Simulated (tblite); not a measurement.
# C2H2OS2 (SMILES S=COC=S) at GFN2-xTB

Aim: the electronic atomisation energy of C2H2OS2 at GFN2-xTB, from 5 runs. 

Program for the calculation: tblite 0.8.0.

13 further runs of the same task are left out: 13 set aside as unsound or not needed.

## Step 1: The structure to begin with

C2H2OS2 has 7 atoms, charge 0, and is taken as a singlet. As SMILES, `S=COC=S`. Geometry: relaxed at GFN2-xTB. This is one conformer, not always the lowest.

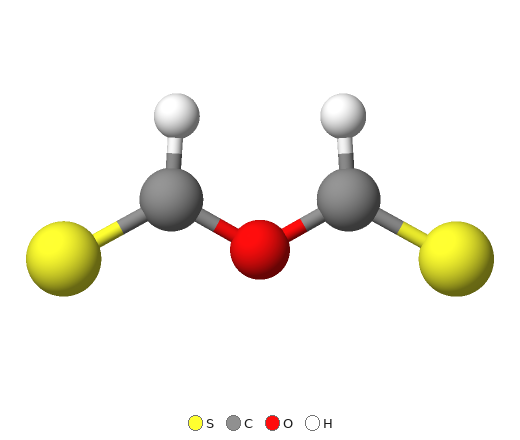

The structure, seen from a chosen angle (sulfur yellow, carbon grey, oxygen red, hydrogen white).

## Step 2: Energy and forces at GFN2-xTB

script.py

```python
import json
import numpy as np
from ase import Atoms
from tblite.ase import TBLite
from ase.units import kJ, mol as mol_
from ase.units import Debye

mol = Atoms(
    symbols=["S", "C", "O", "C", "S", "H", "H"],
    positions=[
        [-1.392870, -2.187250, 0.705300],
        [-0.862780, -0.726150, 0.280200],
        [0.432200, -0.483250, 0.069120],
        [0.857430, 0.732160, -0.281190],
        [2.417610, 1.042170, -0.537770],
        [-1.533350, 0.126660, 0.146300],
        [0.081750, 1.495670, -0.381970],
    ],
)
start = mol.get_positions()

mol.calc = TBLite(method="GFN2-xTB", accuracy=0.1, spin_polarization=1.0, verbosity=0)
print(f"Potential energy: {mol.get_potential_energy() / (kJ / mol_):.6f} kJ/mol")
print(f"Dipole: {np.linalg.norm(mol.get_dipole_moment()) / Debye:.4f} D")
print("Charges:", np.round(mol.get_charges(), 4))
print("Forces (eV/angstrom):")
for a, F in zip(mol, mol.get_forces()):
    print(f"{a.symbol:<2} {F[0]:11.6f} {F[1]:11.6f} {F[2]:11.6f}")
json.dump(dict(energy=mol.get_potential_energy(), forces=mol.get_forces().tolist(), dipole=mol.get_dipole_moment().tolist(), charges=mol.get_charges().tolist(),
               symbols=mol.get_chemical_symbols(), start=start.tolist(), final=mol.positions.tolist()), open("results.json", "w"))
```

On the command line:

```sh
$ python script.py
```

The program printed:

```text
Potential energy: -41480.492689 kJ/mol
Dipole: 2.9376 D
Charges: [-0.1481  0.1655 -0.1354  0.1654 -0.148   0.0502  0.0503]
Forces (eV/angstrom):
S     0.004486    0.011646   -0.003842
C    -0.009568   -0.004478    0.002000
O     0.003024   -0.002301    0.002744
C     0.003736    0.002821   -0.004973
S    -0.007158    0.000028    0.001255
H     0.001492   -0.005328    0.001008
H     0.003989   -0.002389    0.001809
```

Wall time 0.46 s (1 thread of Intel Xeon at 2.50GHz (Skylake/Cascade Lake), shared host).

## Step 3: The C atom: the energy at GFN2-xTB

calc.py

```python
import json
import numpy as np
from tblite.interface import Calculator

symbols = ["C"]
numbers = np.array([6])
positions = np.array([  # bohr
    [0.000000, 0.000000, 0.000000],
])

calc = Calculator("GFN2-xTB", numbers, positions, charge=0, uhf=2)
calc.set("accuracy", 0.1)
calc.add("spin-polarization", 1.0)
result = calc.singlepoint()

print(f"Total energy: {result.get('energy'):.8f} Eh")
eps = np.atleast_2d(result.get("orbital-energies")) * 27.211386
occ = np.atleast_2d(result.get("orbital-occupations"))
filled = occ.sum(axis=0) if eps.shape[0] == 1 else occ[0]
homo = np.nonzero(filled > 0.5)[0].max()
print("  MO   occupation   energy/eV")
for i in range(max(0, homo - 4), min(eps.shape[1], homo + 5)):
    print(f"{i + 1:4d} {filled[i]:10.4f} {eps[0, i]:12.4f}")
mu = result.get("dipole") * 2.541746
print(f"Dipole moment: {np.linalg.norm(mu):.4f} D, components " + " ".join(f"{c:.4f}" for c in mu))
q = result.get("charges")
print("Charges:", " ".join(f"{s}{i + 1}={c:+.4f}" for i, (s, c) in enumerate(zip(symbols, q))))
out = {k: np.asarray(result.get(k)).tolist() for k in ("energy", "gradient", "charges", "dipole", "orbital-energies", "orbital-occupations")}
out.update(symbols=symbols, positions=(positions * 0.529177210903).tolist())
json.dump(out, open("results.json", "w"))
```

Run the same way, it converges to -1.83865 Eh (log not shown).

## Step 4: The H atom: a single-point energy at GFN2-xTB

geom.xyz

```xyz
1

H      0.000000     0.000000     0.000000
```

calc.py

```python
import json
import numpy as np
from tblite.interface import Calculator
from tblite.interface import symbols_to_numbers

symbols = list(map(str, np.loadtxt("geom.xyz", skiprows=2, usecols=0, dtype=str, ndmin=1)))
numbers = np.array(symbols_to_numbers(symbols))
positions = np.loadtxt("geom.xyz", skiprows=2, usecols=(1, 2, 3), ndmin=2) / 0.52917721

xtb = Calculator("GFN2-xTB", numbers, positions, charge=0, uhf=1)
xtb.set("accuracy", 0.1)
xtb.add("spin-polarization", 1.0)
wfn = xtb.singlepoint()

print(f"Total energy: {wfn.get('energy') * 627.5095:.8f} kcal/mol")
eps = np.atleast_2d(wfn.get("orbital-energies")) * 27.211386
occ = np.atleast_2d(wfn.get("orbital-occupations"))
filled = occ.sum(axis=0) if eps.shape[0] == 1 else occ[0]
homo = np.nonzero(filled > 0.5)[0].max()
print(f"HOMO {eps[0, homo]:.4f} eV")
if homo + 1 < eps.shape[1]:
    print(f"LUMO {eps[0, homo + 1]:.4f} eV, gap {eps[0, homo + 1] - eps[0, homo]:.4f} eV")
mu = wfn.get("dipole") * 2.541746
print(f"Dipole moment: {np.linalg.norm(mu):.4f} D, components " + " ".join(f"{c:.4f}" for c in mu))
q = wfn.get("charges")
print("Charges:", " ".join(f"{s}{i + 1}={c:+.4f}" for i, (s, c) in enumerate(zip(symbols, q))))
out = {k: np.asarray(wfn.get(k)).tolist() for k in ("energy", "gradient", "charges", "dipole", "orbital-energies", "orbital-occupations")}
out.update(symbols=symbols, positions=(positions * 0.529177210903).tolist())
json.dump(out, open("results.json", "w"))
```

Run the same way, it converges to -0.42930 Eh (log not shown).

## Step 5: The O atom: the energy at GFN2-xTB

calc.py

```python
import json
import numpy as np
from tblite.interface import Calculator

symbols = ["O"]
numbers = np.array([8])
positions = np.array([  # bohr
    [0.000000, 0.000000, 0.000000],
])

tb = Calculator("GFN2-xTB", numbers, positions, charge=0, uhf=2)
tb.set("accuracy", 0.1)
tb.add("spin-polarization", 1.0)
result = tb.singlepoint()

print(f"E(total): {result.get('energy') * 2625.4996:.8f} kJ/mol")
eps = np.atleast_2d(result.get("orbital-energies")) * 27.211386
occ = np.atleast_2d(result.get("orbital-occupations"))
filled = occ.sum(axis=0) if eps.shape[0] == 1 else occ[0]
homo = np.nonzero(filled > 0.5)[0].max()
print(f"HOMO {eps[0, homo]:.4f} eV")
if homo + 1 < eps.shape[1]:
    print(f"LUMO {eps[0, homo + 1]:.4f} eV, gap {eps[0, homo + 1] - eps[0, homo]:.4f} eV")
mu = result.get("dipole") * 2.541746
print(f"Dipole moment: {np.linalg.norm(mu):.4f} D, components " + " ".join(f"{c:.4f}" for c in mu))
q = result.get("charges")
print("Charges:", " ".join(f"{s}{i + 1}={c:+.4f}" for i, (s, c) in enumerate(zip(symbols, q))))
out = {k: np.asarray(result.get(k)).tolist() for k in ("energy", "gradient", "charges", "dipole", "orbital-energies", "orbital-occupations")}
out.update(symbols=symbols, positions=(positions * 0.529177210903).tolist())
json.dump(out, open("results.json", "w"))
```

On the command line:

```sh
$ python calc.py
```

The program printed:

```text
------------------------------------------------------------
  cycle        total energy    energy error   density error
------------------------------------------------------------
      1     -3.823306950368  -3.8233070E+00   4.2640143E-01
      2     -3.823306950368   0.0000000E+00   2.5584086E-01
      3     -3.823306950368   0.0000000E+00   1.5348917E-05
      4     -3.823306950368   0.0000000E+00   4.7766129E-14
------------------------------------------------------------

 total:                                   0.001 sec
E(total): -10038.09086887 kJ/mol
HOMO -17.0188 eV
Dipole moment: 0.0000 D, components 0.0000 0.0000 0.0000
Charges: O1=+0.0000
```

Run time: 0.32 s. Hardware: 1 thread of Intel Xeon at 2.50GHz (Skylake/Cascade Lake), shared host.

## Step 6: The S atom: a single-point energy at GFN2-xTB

calc.py

```python
import json
import numpy as np
from tblite.interface import Calculator

symbols = ["S"]
numbers = np.array([16])
positions = np.array([  # bohr
    [0.000000, 0.000000, 0.000000],
])

tb = Calculator("GFN2-xTB", numbers, positions, charge=0, uhf=2)
tb.set("verbosity", 0)
tb.set("accuracy", 0.1)
tb.add("spin-polarization", 1.0)
wfn = tb.singlepoint()

print(f"E(total): {wfn.get('energy'):.8f} Eh")
eps = np.atleast_2d(wfn.get("orbital-energies")) * 27.211386
occ = np.atleast_2d(wfn.get("orbital-occupations"))
filled = occ.sum(axis=0) if eps.shape[0] == 1 else occ[0]
homo = np.nonzero(filled > 0.5)[0].max()
print(f"HOMO {eps[0, homo]:.4f} eV")
if homo + 1 < eps.shape[1]:
    print(f"LUMO {eps[0, homo + 1]:.4f} eV, gap {eps[0, homo + 1] - eps[0, homo]:.4f} eV")
mu = wfn.get("dipole") * 2.541746
print(f"|mu|: {np.linalg.norm(mu):.4f} D, components " + " ".join(f"{c:.4f}" for c in mu))
q = wfn.get("charges")
print("Charges:", " ".join(f"{s}{i + 1}={c:+.4f}" for i, (s, c) in enumerate(zip(symbols, q))))
out = {k: np.asarray(wfn.get(k)).tolist() for k in ("energy", "gradient", "charges", "dipole", "orbital-energies", "orbital-occupations")}
out.update(symbols=symbols, positions=(positions * 0.529177210903).tolist())
json.dump(out, open("results.json", "w"))
```

On the command line:

```sh
$ python calc.py
```

The program printed:

```text
E(total): -3.17745687 Eh
HOMO -12.2212 eV
LUMO -1.0829 eV, gap 11.1384 eV
|mu|: 0.0000 D, components 0.0000 0.0000 0.0000
Charges: S1=-0.0000
```

Wall time 0.34 s (1 thread of Intel Xeon at 2.50GHz (Skylake/Cascade Lake), shared host).

## Step 7: Results

At GFN2-xTB:

```
                                     quantity         value
                       molecule: total energy  -15.79909 Eh
                      molecule: dipole moment        2.94 D
           molecule: largest force on an atom    0.013 eV/Å
                         C atom: total energy   -1.83865 Eh
                        C atom: dipole moment        0.00 D
C atom: HOMO energy (as the program lists it)     -14.11 eV
             C atom: largest force on an atom    0.000 eV/Å
                         H atom: total energy   -0.42930 Eh
                        H atom: dipole moment        0.00 D
H atom: HOMO energy (as the program lists it)     -12.66 eV
             H atom: largest force on an atom    0.000 eV/Å
                         O atom: total energy   -3.82331 Eh
                        O atom: dipole moment        0.00 D
O atom: HOMO energy (as the program lists it)     -17.02 eV
             O atom: largest force on an atom    0.000 eV/Å
                         S atom: total energy   -3.17746 Eh
                        S atom: dipole moment        0.00 D
S atom: HOMO energy (as the program lists it)     -12.22 eV
S atom: LUMO energy (as the program lists it)      -1.08 eV
             S atom: largest force on an atom    0.000 eV/Å
                electronic atomisation energy     29.524 eV
```

In words: Taking the molecule apart into free atoms costs 29.52 eV (2849 kJ/mol), before zero-point energy and without spin-orbit coupling. Tight-binding and semi-empirical models aren't fitted to free atoms, so this value can be far from the true one. Mulliken charges (molecule) run from -0.15 on S1 to +0.17 on C2.
